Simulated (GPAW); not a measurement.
**Near-edge structure at the Cu K edge of CuAgO2 (Pmmm)**

What does one-electron theory with a core hole give for the Cu K edge of CuAgO2 (Pmmm)?

Main program and level: GPAW 26.7.0; X-ray absorption from dipole matrix elements to empty bands, plane-wave PAW LDA.

**1. Set-up**

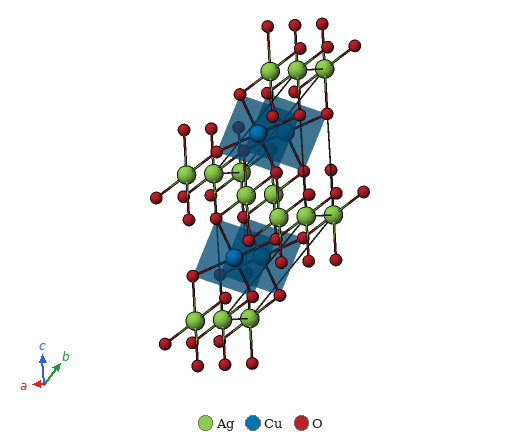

The cell as given, slightly off an axis (silver green, copper blue, oxygen red). 2×1×1 cells are drawn. Some periodic images of atoms are drawn too.

Structure file:

```xyz
8
Lattice="2.8164 3.3539 0.0000 0.0000 3.3539 5.4042 2.8164 0.0000 5.4042" Properties=species:S:1:pos:R:3 pbc="T T T"
Ag    0.0000    0.0000    0.0000
Ag    2.8164    3.3539    5.4042
Cu    1.4082    1.6769    2.7021
Cu    4.2247    5.0308    8.1063
O     2.8164    5.0308    3.9405
O     2.8164    1.6769    3.9405
O     2.8164    1.6769    6.8679
O     2.8164    5.0308    6.8679
```

**2. Ground state of the crystal**

The ground state comes first: it tells whether the system has a gap, which decides how the excited electron is treated.

scf.py

```python
import numpy as np
from ase import Atoms
from ase.parallel import parprint, paropen
from gpaw import GPAW, PW, FermiDirac, Mixer, MixerDif, setup_paths
from gpaw.test import gen
setup_paths.insert(0, '.')
gen('Cu', name='nch1s', xcname='LDA', corehole=(1, 0, 0), write_xml=True)
from gpaw.mpi import world
world.barrier()

atoms = Atoms('Ag2Cu2O4',
    cell=[[2.81644281, 3.35389257, 0],
     [0, 3.35389257, 5.40417723],
     [2.81644281, 0, 5.40417723]],
    scaled_positions=[[0, 0, 0],
     [0.5, 0.5, 0.5],
     [0.25, 0.25, 0.25],
     [0.75, 0.75, 0.75],
     [0.88542489, 0.61457511, 0.11457511],
     [0.38542489, 0.11457511, 0.61457511],
     [0.11457511, 0.38542489, 0.88542489],
     [0.61457511, 0.88542489, 0.38542489]],
    magmoms=[0.0, 0.0, 1.0, -1.0, 0.0, 0.0, 0.0, 0.0],
    pbc=True)
atoms.calc = calc = GPAW(legacy_gpaw=True, mode=PW(500, force_complex_dtype=True), xc='LDA', setups={2: 'nch1s'},
    kpts={'size': (4, 4, 4), 'gamma': True}, occupations=FermiDirac(0.05),
    charge=0, mixer=MixerDif(0.05, 8, 50), maxiter=150,
    convergence={'density': 0.0001, 'eigenstates': 1e-6}, txt='scf.txt')
energy = atoms.get_potential_energy() + calc.get_reference_energy()
ef = calc.get_fermi_level()
out = dict(energy=energy, fermi=ef, forces=atoms.get_forces().tolist(), magmoms=atoms.get_magnetic_moments().tolist())
parprint(f'all-electron energy {energy:.4f} eV, Fermi level {ef:.4f} eV')
ev = np.array([[calc.get_eigenvalues(k, s) for k in range(len(calc.get_ibz_k_points()))] for s in range(calc.get_number_of_spins())])
out['homo'], out['lumo'], out['counts'] = ev[ev < ef].max(), ev[ev > ef].min(), sorted(set((ev < ef).sum((0, 2)).tolist()))
out['filled'] = (ev[:, 0] < ef).sum(1).tolist()
import json
with paropen('out.json', 'w') as f:
    json.dump(out, f)
```

Launch:

```
$ OMP_NUM_THREADS=1 mpirun -n 4 gpaw python scf.py
```

Numbers of over 12 decimals in the logs are rounded to 6 here.

What it wrote:

```text
Input parameters:
  convergence: {density: 0.0001,
                eigenstates: 1e-06}
  kpts: {gamma: True,
         size: (4, 4, 4)}
  maxiter: 150
  mixer: {backend: pulay,
          beta: 0.05,
          method: difference,
          nmaxold: 8,
          weight: 50}
  mode: {ecut: 500.0,
         force_complex_dtype: True,
         name: pw}
  occupations: {fixmagmom: False,
                name: fermi-dirac,
                width: 0.05}
  setups: {2: nch1s}

Initialize ...

[... PAW data sets ...]

Reference energy: -386942.890880  # eV

Spin-polarized calculation.
Initial magnetic moment: 0.000000

[... convergence settings ...]
Symmetries present (total): 4
  [... symmetry matrices ...]

64 k-points: 4 x 4 x 4 Monkhorst-Pack grid + [1/8,1/8,1/8]
18 k-points in the irreducible part of the Brillouin zone
       k-points in crystal coordinates                weights
   0:     0.00000000    0.00000000    0.00000000          1/64
   1:     0.00000000    0.25000000    0.25000000          2/64
   2:     0.00000000    0.50000000    0.50000000          1/64
   3:     0.25000000   -0.25000000    0.50000000          2/64
   4:     0.25000000    0.00000000    0.25000000          2/64
   5:     0.25000000    0.25000000    0.00000000          2/64
   6:     0.25000000    0.25000000    0.25000000          8/64
   7:     0.25000000    0.25000000    0.50000000          4/64
   8:     0.25000000    0.50000000   -0.25000000          2/64
   9:     0.25000000    0.50000000    0.25000000          4/64
          ...
  17:     0.50000000    0.50000000    0.50000000          4/64

Wave functions: Plane wave expansion
  Cutoff energy: 500.000 eV
  Number of coefficients (min, max): 2568, 2614
  Pulay-stress correction: 0.000000 eV/Ang^3 (de/decut=0.000000)
  Using FFTW library
  Wavefunction extrapolation:
    Improved wavefunction reuse through dual PAW basis

Occupation numbers: Fermi-Dirac:
  width: 0.0500  # eV

Eigensolver
   Davidson(niter=2)

Densities:
  Coarse grid: 35*35*35 grid
  Fine grid: 70*70*70 grid
  Total Charge: 0.000000

Density mixing:
  Method: difference
  Backend: pulay
  Linear mixing parameter: 0.05
  old densities: 8
  Width of damping distribution: 1.1
  Damping of long wavelength oscillations: 50

[... Hamiltonian set-up ...]
Number of atoms: 8
Number of atomic orbitals: 58
Number of bands in calculation: 52
Number of valence electrons: 80
Bands to converge: occupied

... initialized

Initializing position-dependent things.

Density initialized from atomic densities
Creating initial wave functions:
  52 bands from LCAO basis set

                     Cu
                 O

               OAg
                 O

               O

            Cu

       Ag

Atomic positions and initial magnetic moments

Positions:
   0 Ag     0.000000    0.000000    0.000000    ( 0.0000,  0.0000,  0.0000)
   1 Ag     2.816443    3.353893    5.404177    ( 0.0000,  0.0000,  0.0000)
   2 Cu     1.408221    1.676946    2.702089    ( 0.0000,  0.0000,  1.0000)
   3 Cu     4.224664    5.030839    8.106266    ( 0.0000,  0.0000, -1.0000)
   4 O      2.816443    5.030839    3.940457    ( 0.0000,  0.0000,  0.0000)
   5 O      2.816443    1.676946    3.940457    ( 0.0000,  0.0000,  0.0000)
   6 O      2.816443    1.676946    6.867897    ( 0.0000,  0.0000,  0.0000)
   7 O      2.816443    5.030839    6.867897    ( 0.0000,  0.0000,  0.0000)

Unit cell:
           periodic     x           y           z      points  spacing
  1. axis:    yes    2.816443    3.353893    0.000000    35     0.1145
  2. axis:    yes    0.000000    3.353893    5.404177    35     0.1145
  3. axis:    yes    2.816443    0.000000    5.404177    35     0.1145

  Lengths:   4.379606   6.360324   6.094053
  Angles:   41.106974  72.710008  66.183018

Effective grid spacing dv^(1/3) = 0.1335

iter:   1   -54.442745                   +0.0000
[...]
Dipole moment: (-0.000000, -0.000000, -0.000000) |e|*Ang

Total magnetic moment: (0.000000, 0.000000, 0.000000)
Local magnetic moments:
   0 Ag ( 0.000000,  0.000000, -0.000000)
   1 Ag ( 0.000000,  0.000000, -0.000000)
   2 Cu ( 0.000000,  0.000000, -0.000000)
   3 Cu ( 0.000000,  0.000000,  0.000000)
   4 O  ( 0.000000,  0.000000,  0.000000)
   5 O  ( 0.000000,  0.000000,  0.000000)
   6 O  ( 0.000000,  0.000000,  0.000000)
   7 O  ( 0.000000,  0.000000,  0.000000)

Energy contributions relative to reference atoms: (reference = -386942.890880)

Kinetic:         -9.650004
Potential:       +0.277148
External:        +0.000000
XC:             -32.896725
Entropy (-ST):   -0.039701
Local:           +0.340447
SIC:             +0.000000
--------------------------
Free energy:    -41.968835
Extrapolated:   -41.948985

Spin contamination: 0.000001 electrons
Showing only first 2 kpts
                      Up                     Down
 Kpt  Band  Eigenvalues  Occupancy  Eigenvalues  Occupancy
  0    38      3.89932    1.00000      3.89932    1.00000
  0    39      4.77694    0.97839      4.77694    0.97839
  0    40      5.39385    0.00020      5.39385    0.00020
  0    41      5.84277    0.00000      5.84277    0.00000

  1    38      4.13844    1.00000      4.13844    1.00000
  1    39      5.02091    0.25600      5.02091    0.25600
  1    40      5.54328    0.00001      5.54328    0.00001
  1    41      5.75923    0.00000      5.75923    0.00000

Fermi level: 4.96757

No gap
No difference between direct/indirect transitions

Forces in eV/Ang:
  0 Ag    0.00000    0.00000    0.00000
  1 Ag    0.00000    0.00000    0.00000
  2 Cu    0.00000    0.00000    0.00000
  3 Cu    0.00000    0.00000    0.00000
  4 O    -0.00000   -0.00003    0.28435
  5 O     0.00000    0.00003    0.28435
  6 O    -0.00000    0.00003   -0.28435
  7 O     0.00000   -0.00003   -0.28435
Scalar-relativistic atomic LDA calculation for Cu (Copper, Z=29)
Core hole in 1s state (1s occupation: 2.0)
600 radial gridpoints.
|------------------------------------------------|
|------------------------------------------------|
[... the atom generator's iteration count ...]

Energy contributions:
-------------------------
Kinetic:    +1675.285700
XC:           -64.895881
Potential:  -3262.312180
-------------------------
Total:      -1651.922361

state      eigenvalue         ekin         rmax
-----------------------------------------------
1s^2.0 :  -324.467727   418.664247        0.034
2s^2.0 :   -38.956231    78.634526        0.197
2p^6.0 :   -33.679353    76.825479        0.158
3s^2.0 :    -4.193271    17.288793        0.614
3p^6.0 :    -2.647366    15.189343        0.619
3d^10.0:    -0.195673     9.285239        0.600
4s^1.0 :    -0.178486     1.169252        2.257
4p^0.0 :    -0.028757     0.396770        3.504
-----------------------------------------------
(units: Bohr and Hartree)

Generating PAW setup
Kinetic energy of the core from tauc = 1596.294566
Cutoffs:
rc(s)=2.200
rc(p)=2.200
rc(d)=2.000
rc(vbar)=1.800
rc(comp)=2.000
rc(nct)=2.200

Kinetic energy of the core states: 1581.264061
Charge: 0.0
Core electrons: 18.0
Valence electrons: 11.0
Pseudo-core charge: 0.387458
Shape function alpha=2.500
Pseudo-electron charge 4.216968
state    eigenvalue         norm
--------------------------------
4s(1) :    -0.178486     1.057125
*s    :     0.821514
4p(0) :    -0.028757     1.001617
*p    :     0.971243
3d(10):    -0.195673     0.277238
*d    :     0.804327
--------------------------------

Diagonalizing with gridspacing h=0.050

state   all-electron     PAW
-------------------------------
4s:      -0.178486    -0.178572
4p:      -0.028757    -0.028678
3d:      -0.195673    -0.196155
*f:                    0.071609
-------------------------------
<dir> UserWarning: Initial realspace grid (24,35,32) inconsistent with symmetries.
  warnings.warn(
<dir> UserWarning: Using symmetrized grid: (35,35,35).

  warnings.warn('Using symmetrized grid: ({},{},{}).\n'.format(*N_c))
<dir> UserWarning: Initial realspace grid (24,35,32) inconsistent with symmetries.
  warnings.warn(
<dir> UserWarning: Initial realspace grid (24,35,32) inconsistent with symmetries.
  warnings.warn(
<dir> UserWarning: Using symmetrized grid: (35,35,35).

  warnings.warn('Using symmetrized grid: ({},{},{}).\n'.format(*N_c))
<dir> UserWarning: Using symmetrized grid: (35,35,35).

  warnings.warn('Using symmetrized grid: ({},{},{}).\n'.format(*N_c))
<dir> UserWarning: Initial realspace grid (24,35,32) inconsistent with symmetries.
  warnings.warn(
<dir> UserWarning: Using symmetrized grid: (35,35,35).

  warnings.warn('Using symmetrized grid: ({},{},{}).\n'.format(*N_c))
all-electron energy -386984.8399 eV, Fermi level 4.9676 eV
[key lines of the parts left out:]
Converged after 23 iterations.
```

Elapsed: 69 s, on 4 MPI ranks of Intel Xeon Platinum 8488C (Sapphire Rapids), shared host; peak memory 0.53 GiB; 4.6 min of CPU time.

The mesh shows no gap, so the system is treated as a metal and the core electron is put at the Fermi level (neutral cell).

**3. Supercell without a hole, the energy reference**

The photon energy needs a difference of total energies, so the cell and mesh of the coming hole run are first run without a hole.

Changes to scf.py since step 2:

```diff
@@ -10,18 +10,26 @@
 
-atoms = Atoms('Ag2Cu2O4',
-    cell=[[2.81644281, 3.35389257, 0],
+atoms = Atoms('Ag4Cu4O8',
+    cell=[[5.63288562, 0, 0],
      [0, 3.35389257, 5.40417723],
-     [2.81644281, 0, 5.40417723]],
+     [0, -3.35389257, 5.40417723]],
     scaled_positions=[[0, 0, 0],
      [0.5, 0.5, 0.5],
-     [0.25, 0.25, 0.25],
-     [0.75, 0.75, 0.75],
-     [0.88542489, 0.61457511, 0.11457511],
-     [0.38542489, 0.11457511, 0.61457511],
-     [0.11457511, 0.38542489, 0.88542489],
-     [0.61457511, 0.88542489, 0.38542489]],
-    magmoms=[0.0, 0.0, 1.0, -1.0, 0.0, 0.0, 0.0, 0.0],
+     [0.5, 0, 0],
+     [0, 0.5, 0.5],
+     [0.25, 0.5, 0],
+     [0.75, 0, 0.5],
+     [0.75, 0.5, 0],
+     [0.25, 0, 0.5],
+     [0.5, 0.11457511, 0.61457511],
+     [0, 0.61457511, 0.11457511],
+     [0.5, 0.61457511, 0.11457511],
+     [0, 0.11457511, 0.61457511],
+     [0.5, 0.88542489, 0.38542489],
+     [0, 0.38542489, 0.88542489],
+     [0.5, 0.38542489, 0.88542489],
+     [0, 0.88542489, 0.38542489]],
+    magmoms=[0.0, 0.0, 0.0, 0.0, 1.0, 1.0, -1.0, -1.0, 0.0, 0.0, 0.0, 0.0, 0.0, 0.0, 0.0, 0.0],
     pbc=True)
-atoms.calc = calc = GPAW(legacy_gpaw=True, mode=PW(500, force_complex_dtype=True), xc='LDA', setups={2: 'nch1s'},
-    kpts={'size': (4, 4, 4), 'gamma': True}, occupations=FermiDirac(0.05),
+atoms.calc = calc = GPAW(legacy_gpaw=True, mode=PW(500, force_complex_dtype=True), xc='LDA', setups={4: 'nch1s'},
+    kpts={'size': (3, 3, 3), 'gamma': True}, occupations=FermiDirac(0.1),
     charge=0, mixer=MixerDif(0.05, 8, 50), maxiter=150,
```

What it wrote:

```text
Input parameters:
  convergence: {density: 0.0001,
                eigenstates: 1e-06}
  kpts: {gamma: True,
         size: (3, 3, 3)}
  maxiter: 150
  mixer: {backend: pulay,
          beta: 0.05,
          method: difference,
          nmaxold: 8,
          weight: 50}
  mode: {ecut: 500.0,
         force_complex_dtype: True,
         name: pw}
  occupations: {fixmagmom: False,
                name: fermi-dirac,
[...]
*s    :     0.821514
4p(0) :    -0.028757     1.001617
*p    :     0.971243
3d(10):    -0.195673     0.277238
*d    :     0.804327
--------------------------------

Diagonalizing with gridspacing h=0.050

state   all-electron     PAW
-------------------------------
4s:      -0.178486    -0.178572
4p:      -0.028757    -0.028678
3d:      -0.195673    -0.196155
*f:                    0.071609
-------------------------------
all-electron energy -773969.7104 eV, Fermi level 4.9065 eV
[key lines of the parts left out:]
Converged after 18 iterations.
Dipole moment: (-0.000000, 0.000000, -0.000000) |e|*Ang
Free energy:    -84.058682
Fermi level: 4.90655
```

It took 79 s on 4 MPI ranks; peak memory 0.39 GiB.

Reference energy: -773969.710 eV with the cores included.

[end of part 1 of 2]

[Banner, clock and machine lines of the logs are left out without a mark of their own.]

[Logs are printed without paths, hosts, clocks, repeated set-up lines and the standing remarks that a program may print on its own settings, such as how far it seeks lower states.]

[Hosts, paths, dates, database ids (printed as entryN), source tags and the programs' standing remarks are cut or masked in the printed files.]

[Lists of maxima count a maximum above −3 eV only where it reaches 4 % of the highest in the window and stands out from its surroundings by 2 % of it (1.5 % where it reaches 55 %); shoulders and weaker maxima are passed over, and of the rest the first, up to two pre-edge ones and the few strongest are named.]
